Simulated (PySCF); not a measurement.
# C₃H₈GeS: electronic excitations at several levels of theory

How much do the electronic excitations of C₃H₈GeS (`[CH3][GeH2][C](C)=S`) depend on the level of theory, and what does each level cost?

The runs use PySCF 2.14.0, with density-fitted response routines of our own; the level of theory stands in each step. All values are computed, except where a source is named. Atoms are numbered from 0 throughout.

## 1. The molecule as given

13 atoms, charge 0, multiplicity 1; geometry from: GFN2-xTB. The atoms were then displaced at random by about 0.01 Å, so the start is not that level's minimum.

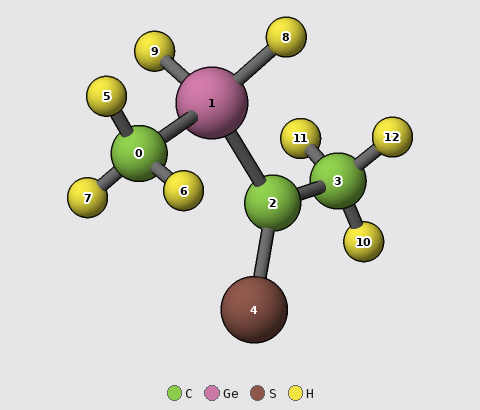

The starting geometry (carbon green, germanium pink, sulfur brown, hydrogen yellow), atoms numbered.

## 2. Optimising the geometry at PBE0-D3(BJ)/def2-SVP

The job: settings as JSON, then the geometry in Å.

```
{"job": {"xc": "PBE0", "basis": "def2-SVP", "d3": "d3bj", "grid": 1, "shake": 0.01, "kind": "geom"}, "charge": 0, "multiplicity": 1}
C     -2.135100    -0.534180     0.714690
Ge    -0.781370     0.291830    -0.426340
C      1.008970    -0.205540     0.203090
C      2.243090     0.378350    -0.478380
S      1.191180    -1.234350     1.450130
H     -3.155680    -0.220590     0.379230
H     -2.016960    -0.191150     1.742100
H     -2.060370    -1.587150     0.674960
H     -0.851190     1.807840    -0.439480
H     -0.889800    -0.143320    -1.852850
H      3.135230    -0.006290    -0.055730
H      2.163040     0.153990    -1.535820
H      2.154770     1.473670    -0.385930
```

Started as:

```
$ OMP_NUM_THREADS=1 python probes_run.py task.json out
```

The driver reads the jobs from task.json and runs them one after another.

Standard output:

```text
step   0  E = -2593.29087164  max force = 0.049288
step   1  E = -2593.29591890  max force = 0.010086
step   2  E = -2593.29655565  max force = 0.002270
step   3  E = -2593.29663694  max force = 0.000764
step   4  E = -2593.29666219  max force = 0.000807
step   5  E = -2593.29666872  max force = 0.000272
optimisation converged
```

Run time: 73 s. Hardware: 1 thread of Arm Neoverse V1, shared host; peak memory 0.52 GiB.

Step by step:

```csv
step,energy from step 0 (eV),largest force component (eV/Å)
0,0.0000,2.5345
1,-0.1373,0.5186
2,-0.1547,0.1167
3,-0.1569,0.0393
4,-0.1576,0.0415
5,-0.1577,0.0140
```

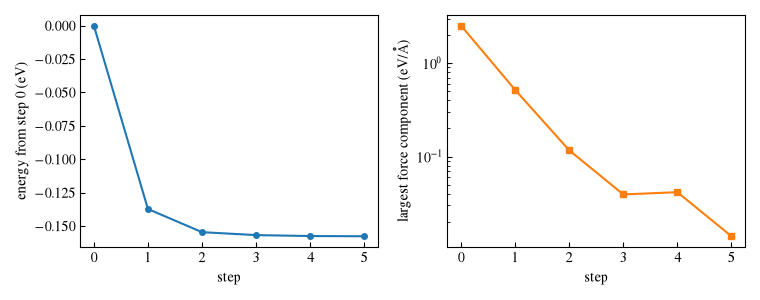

Energy and force, step by step.

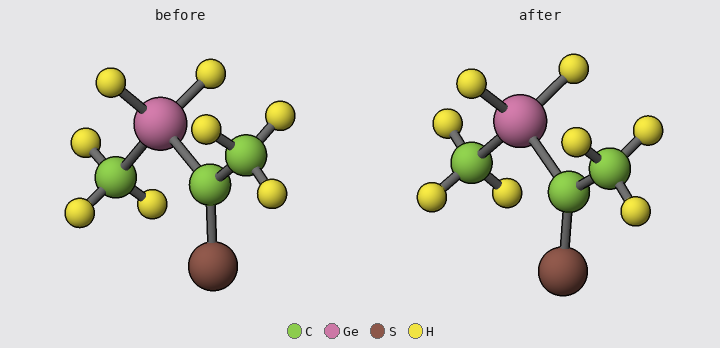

The geometry before (left) and after (right).

Close pairs (by a distance rule), those that changed most:

```csv
bond,before (Å),after (Å),change (Å)
Ge1–H9,1.495,1.546,+0.051
C0–H7,1.056,1.099,+0.042
C3–H10,1.059,1.099,+0.040
C2–C3,1.526,1.493,-0.033
Ge1–H8,1.518,1.546,+0.028
C3–H11,1.084,1.104,+0.020
C0–H5,1.119,1.099,-0.020
Ge1–C2,1.962,1.980,+0.018
```

The end geometry stands in the next job.

```csv
at the end point,value
"rotational constants (GHz, main isotopes)","3.652, 1.765, 1.226"
dipole moment (D),1.63
```

## 3. TDDFT and polarisability: PBE/def2-SVPD

The job: settings as JSON, then the geometry in Å.

```
{"job": {"kind": "uv", "xc": "PBE", "basis": "def2-SVPD", "ip": true}, "charge": 0, "multiplicity": 1}
C     -2.226431    -0.320690     0.526961
Ge    -0.708401     0.385573    -0.454226
C      0.979218    -0.302902     0.318935
C      2.255242     0.130206    -0.324496
S      0.927097    -1.295052     1.605638
H     -3.169920    -0.007791     0.057134
H     -2.202094     0.042080     1.563882
H     -2.174360    -1.417917     0.547135
H     -0.650712     1.929354    -0.396996
H     -0.743425    -0.026778    -1.943883
H      3.131796    -0.318182     0.164186
H      2.250493    -0.139021    -1.395329
H      2.338113     1.230891    -0.289622
```

Method: TDDFT PBE/def2-SVPD, vertical, gas phase, core orbitals frozen in the response.

Standard output:

```text
coarse grid: 49048 points
cycle   1  E = -2593.0969126865  dE = -4.184e-01  |g| = 7.049e-01  |ddm| = 4.721e+00
cycle   2  E = -2592.9589520418  dE =  1.380e-01  |g| = 1.044e+00  |ddm| = 2.072e+00
cycle   3  E = -2593.1824300044  dE = -2.235e-01  |g| = 1.409e-01  |ddm| = 1.367e+00
cycle   4  E = -2593.1862826965  dE = -3.853e-03  |g| = 9.683e-02  |ddm| = 2.731e-01
cycle   5  E = -2593.1889784738  dE = -2.696e-03  |g| = 2.255e-02  |ddm| = 1.294e-01
cycle   6  E = -2593.1891046171  dE = -1.261e-04  |g| = 5.804e-03  |ddm| = 2.808e-02
cycle   7  E = -2593.1891141720  dE = -9.555e-06  |g| = 9.819e-04  |ddm| = 1.154e-02
final grid: 101384 points
cycle   8  E = -2593.1891274076  dE =  4.098e-07  |g| = 1.596e-03  |ddm| = 7.888e-03
cycle   9  E = -2593.1891236527  dE =  3.755e-06  |g| = 3.852e-03  |ddm| = 8.315e-03
cycle  10  E = -2593.1891278669  dE = -4.214e-06  |g| = 1.070e-03  |ddm| = 5.551e-03
cycle  11  E = -2593.1891282047  dE = -3.378e-07  |g| = 1.061e-04  |ddm| = 1.543e-03
cycle  12  E = -2593.1891282072  dE = -2.493e-09  |g| = 1.329e-05  |ddm| = 1.444e-04
cycle  13  E = -2593.1891282072  dE = -4.547e-11  |g| = 4.522e-06  |ddm| = 2.579e-05
converged SCF energy = -2593.1891282072

Static polarisability (au): isotropic 95.477, principal 71.118 102.967 112.347

Singlet excitations
state   eV       nm        f      main configurations
  1   2.1028    589.6   0.00004   H->L 1.00
  2   4.5520    272.4   0.00061   H-2->L 0.98
  3   4.8035    258.1   0.02441   H->L+1 0.91
  4   4.8873    253.7   0.04130   H-4->L 0.36, H-1->L 0.30, H->L+2 0.26
  5   4.9941    248.3   0.00089   H-3->L 0.97
  6   5.1284    241.8   0.03456   H->L+2 0.66, H-4->L 0.24
  7   5.5542    223.2   0.08518   H->L+3 0.85, H-4->L 0.10
  8   5.7228    216.6   0.12198   H->L+4 0.39, H-1->L 0.32, H-4->L 0.17
  9   6.0452    205.1   0.19514   H->L+4 0.57, H-1->L 0.22
 10   6.1884    200.3   0.00828   H->L+5 0.92

Triplet excitations (Tamm-Dancoff, eV): 1.6030 3.3581 4.3713 4.5682
Vertical ionisation energy (delta-SCF) = 8.1433 eV
Vertical electron affinity (delta-SCF) = 0.5187 eV
```

It took 95 s on 1 thread of Arm Neoverse V1, shared host; peak memory 0.68 GiB.

Frontier orbitals and where they lie:

```csv
orbital,eV,atoms
HOMO−3,-8.02,"S4 22 %, C2 21 %, Ge1 17 %"
HOMO−2,-7.75,"C0 38 %, Ge1 24 %, C2 7 %"
HOMO−1,-7.39,"S4 45 %, C2 28 %, Ge1 8 %"
HOMO,-5.12,"S4 69 %, C2 14 %, Ge1 6 %"
LUMO,-3.24,"S4 42 %, C2 41 %, C3 5 %"
LUMO+1,-0.33,"Ge1 34 %, S4 12 %, H9 9 %"
LUMO+2,-0.11,"Ge1 22 %, C0 14 %, S4 12 %"
```

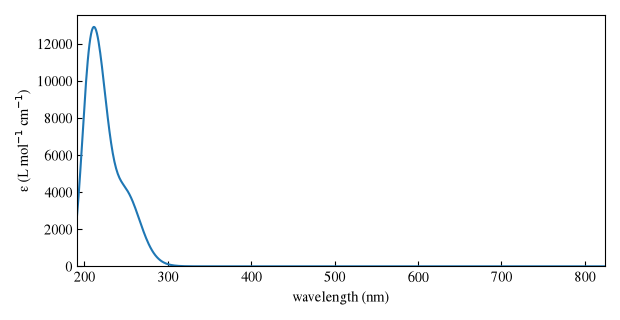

Absorption spectrum: each of the 10 states is a Gaussian band of 0.4 eV half-width at 1/e. Beyond the last state computed it falls off for lack of states.

Further results of this job:

```csv
property,computed
dipole moment (D),1.78
polarisability (Å³),14.15
HOMO–LUMO gap (eV),1.88
−ε(HOMO) (eV),5.12
```

## 4. Ultraviolet spectrum: B3LYP/def2-SVPD

The job, as its differences from that of step 3:

```diff
@@ -1,2 +1,2 @@
-{"job": {"kind": "uv", "xc": "PBE", "basis": "def2-SVPD", "ip": true}, "charge": 0, "multiplicity": 1}
+{"job": {"kind": "uv", "xc": "B3LYP", "basis": "def2-SVPD", "ip": true}, "charge": 0, "multiplicity": 1}
 C     -2.226431    -0.320690     0.526961
```

With the program's defaults for keys left out, this is: TDDFT B3LYP/def2-SVPD, vertical, gas phase, core orbitals frozen in the response.

Standard output:

```text
coarse grid: 49048 points
cycle   1  E = -2593.8496442377  dE = -3.859e-01  |g| = 5.669e-01  |ddm| = 4.597e+00
cycle   2  E = -2593.7833437955  dE =  6.630e-02  |g| = 7.696e-01  |ddm| = 1.559e+00
cycle   3  E = -2593.9017727200  dE = -1.184e-01  |g| = 1.865e-01  |ddm| = 1.008e+00
cycle   4  E = -2593.9115995049  dE = -9.827e-03  |g| = 3.802e-02  |ddm| = 2.465e-01
cycle   5  E = -2593.9119857924  dE = -3.863e-04  |g| = 9.400e-03  |ddm| = 5.812e-02
cycle   6  E = -2593.9120108162  dE = -2.502e-05  |g| = 2.226e-03  |ddm| = 1.441e-02
cycle   7  E = -2593.9120121068  dE = -1.291e-06  |g| = 4.029e-04  |ddm| = 4.440e-03
final grid: 101384 points
cycle   8  E = -2593.9120110964  dE = -4.191e-08  |g| = 4.560e-04  |ddm| = 5.196e-03
cycle   9  E = -2593.9120110684  dE =  2.804e-08  |g| = 5.868e-04  |ddm| = 2.096e-03
cycle  10  E = -2593.9120111534  dE = -8.503e-08  |g| = 7.631e-05  |ddm| = 1.019e-03
cycle  11  E = -2593.9120111549  dE = -1.453e-09  |g| = 3.441e-05  |ddm| = 1.372e-04
cycle  12  E = -2593.9120111552  dE = -3.283e-10  |g| = 2.640e-06  |ddm| = 4.038e-05
converged SCF energy = -2593.9120111552

Static polarisability (au): isotropic 92.493, principal 69.927 98.976 108.577

Singlet excitations
state   eV       nm        f      main configurations
  1   2.1791    569.0   0.00004   H->L 1.00
  2   5.1977    238.5   0.00001   H-2->L 0.58, H-3->L 0.41
  3   5.3061    233.7   0.03967   H->L+1 0.95
  4   5.4401    227.9   0.07764   H-1->L 0.53, H->L+2 0.37
  5   5.4839    226.1   0.00149   H-3->L 0.58, H-2->L 0.41
  6   5.7961    213.9   0.07397   H->L+2 0.56, H-1->L 0.20, H-4->L 0.11
  7   6.0594    204.6   0.18073   H->L+3 0.59, H->L+4 0.12, H-4->L 0.12
  8   6.1188    202.6   0.03586   H-4->L 0.69, H->L+3 0.23
  9   6.4080    193.5   0.10066   H->L+4 0.64, H->L+5 0.17
 10   6.6127    187.5   0.04689   H->L+5 0.71, H->L+4 0.18

Triplet excitations (Tamm-Dancoff, eV): 1.6916 3.2798 4.6856 5.2250
Vertical ionisation energy (delta-SCF) = 8.2681 eV
Vertical electron affinity (delta-SCF) = 0.5567 eV
```

Run time: 83 s. Hardware: 1 thread of Arm Neoverse V1, shared host; peak memory 0.84 GiB.

This run: HOMO -6.04 eV, LUMO -2.51 eV; lowest singlet 2.18 eV.

## 5. Excited states and response: PBE0/def2-SVPD

The job, as its differences from that of step 4:

```diff
@@ -1,2 +1,2 @@
-{"job": {"kind": "uv", "xc": "B3LYP", "basis": "def2-SVPD", "ip": true}, "charge": 0, "multiplicity": 1}
+{"job": {"kind": "uv", "xc": "PBE0", "basis": "def2-SVPD", "ip": true}, "charge": 0, "multiplicity": 1}
 C     -2.226431    -0.320690     0.526961
```

Level: TDDFT PBE0/def2-SVPD, vertical, gas phase, core orbitals frozen in the response.

Standard output:

```text
coarse grid: 49048 points
cycle   1  E = -2593.2459626569  dE = -3.846e-01  |g| = 5.041e-01  |ddm| = 4.465e+00
cycle   2  E = -2593.1909514964  dE =  5.501e-02  |g| = 6.876e-01  |ddm| = 1.416e+00
cycle   3  E = -2593.2893671946  dE = -9.842e-02  |g| = 1.716e-01  |ddm| = 9.287e-01
cycle   4  E = -2593.2975905296  dE = -8.223e-03  |g| = 3.131e-02  |ddm| = 2.335e-01
cycle   5  E = -2593.2978490591  dE = -2.585e-04  |g| = 6.817e-03  |ddm| = 5.257e-02
cycle   6  E = -2593.2978622730  dE = -1.321e-05  |g| = 1.549e-03  |ddm| = 1.155e-02
cycle   7  E = -2593.2978628883  dE = -6.153e-07  |g| = 3.745e-04  |ddm| = 3.175e-03
final grid: 101384 points
cycle   8  E = -2593.2978748436  dE = -2.406e-08  |g| = 4.693e-04  |ddm| = 4.606e-03
cycle   9  E = -2593.2978747487  dE =  9.495e-08  |g| = 7.558e-04  |ddm| = 2.002e-03
cycle  10  E = -2593.2978748976  dE = -1.489e-07  |g| = 1.594e-04  |ddm| = 1.111e-03
cycle  11  E = -2593.2978749049  dE = -7.296e-09  |g| = 1.609e-05  |ddm| = 2.389e-04
cycle  12  E = -2593.2978749049  dE = -6.412e-11  |g| = 2.976e-06  |ddm| = 2.762e-05
converged SCF energy = -2593.2978749049

Static polarisability (au): isotropic 91.358, principal 69.218 97.740 107.115

Singlet excitations
state   eV       nm        f      main configurations
  1   2.1955    564.7   0.00005   H->L 1.00
  2   5.2889    234.4   0.00001   H-3->L 0.57, H-2->L 0.41
  3   5.5417    223.7   0.05851   H->L+1 0.52, H-1->L 0.36
  4   5.5956    221.6   0.10095   H->L+1 0.43, H-1->L 0.34, H->L+2 0.14
  5   5.6282    220.3   0.00148   H-2->L 0.58, H-3->L 0.41
  6   6.0352    205.4   0.08239   H->L+2 0.70, H-1->L 0.12, H-4->L 0.10
  7   6.2185    199.4   0.07077   H-4->L 0.66, H->L+3 0.12, H-1->L 0.09
  8   6.3249    196.0   0.11649   H->L+3 0.73, H-4->L 0.18
  9   6.6612    186.1   0.09168   H->L+4 0.67, H->L+5 0.15
 10   6.8625    180.7   0.04936   H->L+5 0.56, H->L+6 0.19, H->L+4 0.14

Triplet excitations (Tamm-Dancoff, eV): 1.6638 3.2060 4.6839 5.4583
Vertical ionisation energy (delta-SCF) = 8.2422 eV
Vertical electron affinity (delta-SCF) = 0.5778 eV
```

It took 90 s on 1 thread of Arm Neoverse V1, shared host; peak memory 0.85 GiB.

This run: HOMO -6.27 eV, LUMO -2.33 eV; lowest singlet 2.20 eV.

## 6. TDDFT and polarisability: BHandHLYP/def2-SVPD

The job, as its differences from that of step 5:

```diff
@@ -1,2 +1,2 @@
-{"job": {"kind": "uv", "xc": "PBE0", "basis": "def2-SVPD", "ip": true}, "charge": 0, "multiplicity": 1}
+{"job": {"kind": "uv", "xc": "BHandHLYP", "basis": "def2-SVPD", "ip": true}, "charge": 0, "multiplicity": 1}
 C     -2.226431    -0.320690     0.526961
```

Method: TDDFT BHandHLYP/def2-SVPD, vertical, gas phase, core orbitals frozen in the response.

Standard output:

```text
coarse grid: 49048 points
cycle   1  E = -2593.6847403131  dE = -3.097e-01  |g| = 4.510e-01  |ddm| = 4.319e+00
cycle   2  E = -2593.6623631997  dE =  2.238e-02  |g| = 5.605e-01  |ddm| = 1.246e+00
cycle   3  E = -2593.7365723265  dE = -7.421e-02  |g| = 9.272e-02  |ddm| = 7.595e-01
cycle   4  E = -2593.7386093245  dE = -2.037e-03  |g| = 4.124e-02  |ddm| = 1.539e-01
cycle   5  E = -2593.7390150203  dE = -4.057e-04  |g| = 3.720e-03  |ddm| = 7.131e-02
cycle   6  E = -2593.7390196772  dE = -4.657e-06  |g| = 1.493e-03  |ddm| = 9.837e-03
final grid: 101384 points
cycle   7  E = -2593.7390192560  dE = -4.359e-07  |g| = 1.189e-03  |ddm| = 6.146e-03
cycle   8  E = -2593.7390190491  dE =  2.068e-07  |g| = 1.576e-03  |ddm| = 3.304e-03
cycle   9  E = -2593.7390196881  dE = -6.389e-07  |g| = 2.113e-04  |ddm| = 2.033e-03
cycle  10  E = -2593.7390197012  dE = -1.309e-08  |g| = 7.791e-05  |ddm| = 3.389e-04
cycle  11  E = -2593.7390197039  dE = -2.752e-09  |g| = 1.403e-05  |ddm| = 3.076e-04
cycle  12  E = -2593.7390197040  dE = -6.594e-11  |g| = 2.701e-06  |ddm| = 3.122e-05
converged SCF energy = -2593.7390197040

Static polarisability (au): isotropic 88.881, principal 68.147 94.036 104.459

Singlet excitations
state   eV       nm        f      main configurations
  1   2.3089    537.0   0.00005   H->L 0.99
  2   5.6036    221.3   0.00004   H-3->L 0.82, H-2->L 0.13
  3   5.7338    216.2   0.20407   H-1->L 0.88
  4   5.9964    206.8   0.05904   H->L+1 0.84, H->L+3 0.08
  5   6.4654    191.8   0.08029   H->L+2 0.50, H->L+4 0.24
  6   6.5682    188.8   0.00094   H-2->L 0.79, H-3->L 0.11
  7   6.8035    182.2   0.03062   H->L+3 0.49, H->L+2 0.32, H->L+4 0.10
  8   7.0911    174.8   0.10871   H->L+4 0.49, H->L+3 0.18
  9   7.1732    172.8   0.00120   H->L+6 0.95
 10   7.2760    170.4   0.01255   H-4->L 0.76, H->L+5 0.09

Triplet excitations (Tamm-Dancoff, eV): 1.7965 3.0940 4.9502 5.8721
Vertical ionisation energy (delta-SCF) = 8.1748 eV
Vertical electron affinity (delta-SCF) = 0.4892 eV
```

It took 91 s on 1 thread of Arm Neoverse V1, shared host; peak memory 0.85 GiB.

In short: HOMO -7.30 eV, LUMO -1.25 eV; lowest singlet 2.31 eV.

## 7. Excited states and response: CAM-B3LYP/def2-SVPD

The job, as its differences from that of step 6:

```diff
@@ -1,2 +1,2 @@
-{"job": {"kind": "uv", "xc": "BHandHLYP", "basis": "def2-SVPD", "ip": true}, "charge": 0, "multiplicity": 1}
+{"job": {"kind": "uv", "xc": "CAM-B3LYP", "basis": "def2-SVPD", "ip": true}, "charge": 0, "multiplicity": 1}
 C     -2.226431    -0.320690     0.526961
```

Method: TDDFT CAM-B3LYP/def2-SVPD, vertical, gas phase, core orbitals frozen in the response.

Standard output:

```text
coarse grid: 49048 points
cycle   1  E = -2593.8337490489  dE = -3.167e-01  |g| = 5.310e-01  |ddm| = 4.412e+00
cycle   2  E = -2593.7979127445  dE =  3.584e-02  |g| = 6.800e-01  |ddm| = 1.352e+00
cycle   3  E = -2593.8938190901  dE = -9.591e-02  |g| = 1.023e-01  |ddm| = 8.284e-01
cycle   4  E = -2593.8962149619  dE = -2.396e-03  |g| = 4.066e-02  |ddm| = 1.505e-01
cycle   5  E = -2593.8966293047  dE = -4.143e-04  |g| = 5.230e-03  |ddm| = 7.585e-02
cycle   6  E = -2593.8966396060  dE = -1.030e-05  |g| = 2.090e-03  |ddm| = 1.395e-02
cycle   7  E = -2593.8966414459  dE = -1.840e-06  |g| = 7.259e-04  |ddm| = 7.301e-03
final grid: 101384 points
cycle   8  E = -2593.8966374309  dE = -2.672e-08  |g| = 8.430e-04  |ddm| = 3.435e-03
cycle   9  E = -2593.8966371456  dE =  2.853e-07  |g| = 1.380e-03  |ddm| = 2.503e-03
cycle  10  E = -2593.8966376570  dE = -5.114e-07  |g| = 7.493e-05  |ddm| = 1.524e-03
cycle  11  E = -2593.8966376590  dE = -1.984e-09  |g| = 4.349e-05  |ddm| = 1.679e-04
cycle  12  E = -2593.8966376598  dE = -8.586e-10  |g| = 7.576e-06  |ddm| = 1.529e-04
converged SCF energy = -2593.8966376598

Static polarisability (au): isotropic 90.426, principal 69.236 96.106 105.937

Singlet excitations
state   eV       nm        f      main configurations
  1   2.1948    564.9   0.00004   H->L 0.99
  2   5.4664    226.8   0.00005   H-3->L 0.76, H-2->L 0.21
  3   5.6905    217.9   0.18966   H-1->L 0.87
  4   5.8385    212.4   0.06002   H->L+1 0.81, H->L+3 0.10
  5   6.2764    197.5   0.00099   H-2->L 0.74, H-3->L 0.19
  6   6.3199    196.2   0.07642   H->L+2 0.45, H->L+4 0.28, H->L+3 0.09
  7   6.6670    186.0   0.02943   H->L+3 0.48, H->L+2 0.32, H->L+4 0.08
  8   6.9030    179.6   0.02019   H-4->L 0.82, H->L+4 0.09
  9   6.9954    177.2   0.01993   H->L+6 0.84
 10   7.0105    176.9   0.13323   H->L+4 0.37, H->L+3 0.14, H->L+6 0.12

Triplet excitations (Tamm-Dancoff, eV): 1.7019 3.1777 4.8558 5.7181
Vertical ionisation energy (delta-SCF) = 8.3171 eV
Vertical electron affinity (delta-SCF) = 0.5768 eV
```

Wall time 1.9 min (1 thread of Arm Neoverse V1, shared host); peak memory 1 GiB.

Key values: HOMO -7.56 eV, LUMO -1.16 eV; lowest singlet 2.19 eV.

## 8. Ultraviolet spectrum: wB97X-D/def2-SVPD

The job, as its differences from that of step 7:

```diff
@@ -1,2 +1,2 @@
-{"job": {"kind": "uv", "xc": "CAM-B3LYP", "basis": "def2-SVPD", "ip": true}, "charge": 0, "multiplicity": 1}
+{"job": {"kind": "uv", "xc": "wB97X-D", "basis": "def2-SVPD", "ip": true}, "charge": 0, "multiplicity": 1}
 C     -2.226431    -0.320690     0.526961
```

Method: TDDFT wB97X-D/def2-SVPD, vertical, gas phase, core orbitals frozen in the response.

Standard output:

```text
coarse grid: 49048 points
cycle   1  E = -2593.7999196959  dE = -3.145e-01  |g| = 5.192e-01  |ddm| = 4.322e+00
cycle   2  E = -2593.7762783361  dE =  2.364e-02  |g| = 6.458e-01  |ddm| = 1.408e+00
cycle   3  E = -2593.8668239407  dE = -9.055e-02  |g| = 7.268e-02  |ddm| = 7.980e-01
cycle   4  E = -2593.8680093626  dE = -1.185e-03  |g| = 3.922e-02  |ddm| = 1.318e-01
cycle   5  E = -2593.8683950022  dE = -3.856e-04  |g| = 6.042e-03  |ddm| = 7.987e-02
cycle   6  E = -2593.8684140292  dE = -1.903e-05  |g| = 2.689e-03  |ddm| = 2.037e-02
cycle   7  E = -2593.8684183288  dE = -4.300e-06  |g| = 9.115e-04  |ddm| = 1.195e-02
final grid: 101384 points
cycle   8  E = -2593.8678617914  dE = -1.629e-06  |g| = 7.857e-04  |ddm| = 1.154e-02
cycle   9  E = -2593.8678617543  dE =  3.709e-08  |g| = 1.087e-03  |ddm| = 2.466e-03
cycle  10  E = -2593.8678620586  dE = -3.043e-07  |g| = 1.017e-04  |ddm| = 1.280e-03
cycle  11  E = -2593.8678620672  dE = -8.681e-09  |g| = 6.778e-05  |ddm| = 5.034e-04
cycle  12  E = -2593.8678620692  dE = -1.960e-09  |g| = 1.668e-05  |ddm| = 1.865e-04
cycle  13  E = -2593.8678620694  dE = -1.792e-10  |g| = 5.214e-06  |ddm| = 6.497e-05
converged SCF energy = -2593.8678620694

Static polarisability (au): isotropic 89.976, principal 69.083 95.573 105.272

Singlet excitations
state   eV       nm        f      main configurations
  1   2.1826    568.1   0.00004   H->L 0.99
  2   5.4442    227.7   0.00005   H-3->L 0.75, H-2->L 0.22
  3   5.7369    216.1   0.20744   H-1->L 0.90
  4   6.0594    204.6   0.05546   H->L+1 0.75, H->L+3 0.13
  5   6.2050    199.8   0.00097   H-2->L 0.74, H-3->L 0.20
  6   6.4641    191.8   0.07695   H->L+2 0.47, H->L+4 0.25, H->L+3 0.11
  7   6.8331    181.4   0.00550   H-4->L 0.85
  8   6.9400    178.7   0.06479   H->L+3 0.46, H->L+2 0.24, H-4->L 0.12
  9   7.1734    172.8   0.00463   H->L+6 0.92
 10   7.2258    171.6   0.14788   H->L+4 0.51, H->L+1 0.11, H->L+8 0.08

Triplet excitations (Tamm-Dancoff, eV): 1.7235 3.2851 4.8781 5.9930
Vertical ionisation energy (delta-SCF) = 8.3327 eV
Vertical electron affinity (delta-SCF) = 0.5117 eV
```

It took 93 s on 1 thread of Arm Neoverse V1, shared host; peak memory 0.93 GiB.

Key values: HOMO -8.08 eV, LUMO -0.56 eV; lowest singlet 2.18 eV.

(Part 1 of 2 ends here.)
